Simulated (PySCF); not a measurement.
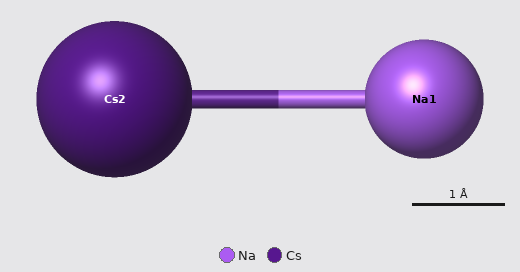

*The structure (ball-and-stick view, seen at a tilt; atoms are numbered from 1 in the order of the input). Sticks mark near contacts.*

**Single-point calculation of CsNa**

CsNa, computed with NEVPT2/SBKJC, RHF, core potentials sbkjc (PySCF 2.14.0).

The geometry comes from this level: GFN2-xTB.

The input (job.py)
```python
import numpy
from pyscf import gto, scf, mp, mcscf, mrpt

molecule = gto.M(
    atom=[
    ('Na', (0.000000, 0.000000, 0.000000)),
    ('Cs', (0.000000, 0.000000, 3.386320)),
],
    basis='sbkjc',
    max_memory=1860,
    verbose=3,
    ecp={'Na': 'sbkjc', 'Cs': 'sbkjc'},
)

hf = scf.RHF(molecule)
hf.conv_tol = 1e-10
hf.kernel()
if not hf.converged:
    hf = hf.newton().run(hf.mo_coeff, hf.mo_occ)

pt = mp.MP2(scf.addons.convert_to_uhf(hf)).run()
noons, natorbs = mcscf.addons.make_natural_orbitals(pt)
print('natural occupations', numpy.round(noons[:40], 4))
cas = mcscf.CASSCF(hf, 8, 2)
cas.fix_spin_(ss=0.0)
cas.natorb = True
cas.kernel(natorbs)
e_pt2 = mrpt.NEVPT(cas).kernel()
energy = cas.e_tot + e_pt2
print(f'total energy: {energy:.8f} hartree')
```

Launched with:
```bash
OMP_NUM_THREADS=1 python job.py
```

What the program printed
```
converged SCF energy = -0.292183242479659
E(UMP2) = -0.304720372568802  E_corr = -0.0125371300891422
E(SCS-UMP2) = -0.30722779858663  E_corr = -0.0150445561069707
natural occupations [1.9369e+00 2.1500e-02 1.4900e-02 1.4900e-02 8.5000e-03 1.3000e-03
 1.3000e-03 3.0000e-04 1.0000e-04 1.0000e-04 1.0000e-04 0.0000e+00
 0.0000e+00 0.0000e+00 0.0000e+00 0.0000e+00]
CASSCF energy = -0.313809843642963
CASCI E = -0.313809843642963  E(CI) = -0.470078953154173  S^2 = 0.0000000
Sr    (-1)',   E = 0.00000000058683
Si    (+1)',   E = -0.00000000000000
Sijrs (0)  ,   E = 0.00000000000000
Sijr  (+1) ,   E = -0.00000000000000
Srsi  (-1) ,   E = -0.00000000000000
Srs   (-2) ,   E = -0.00000578902581
Sij   (+2) ,   E = 0.00000000000000
Sir   (0)' ,   E = -0.00000000000000
Nevpt2 Energy = -0.000005788438975
total energy: -0.31381563 hartree
```

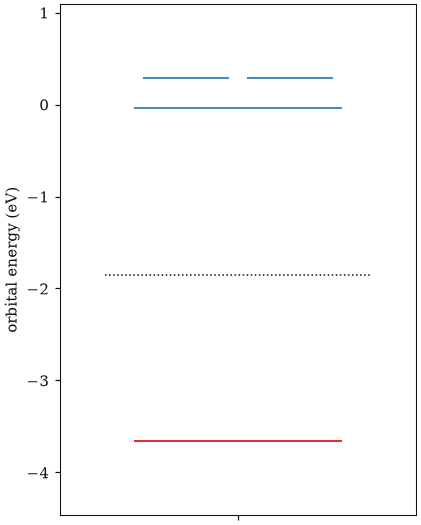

*Orbital energies near the frontier (SCF reference); the dotted line parts filled from empty levels, and levels within 0.02 eV of each other stand side by side.*

Highest filled −3.66 eV, lowest empty −0.04 eV, 3.62 eV apart.

Summary

```tsv
quantity	value
outcome	converged
total energy	−0.313816 hartree
SCF energy	−0.292183 hartree
correlation energy	−0.021632 hartree
basis functions	16
HOMO of the SCF reference	−3.66 eV
LUMO of the SCF reference	−0.04 eV
hardware	1 thread of Arm Neoverse V1, 24 GiB of memory available, shared host
wall time	1.6 s
peak memory	0.13 GiB
```
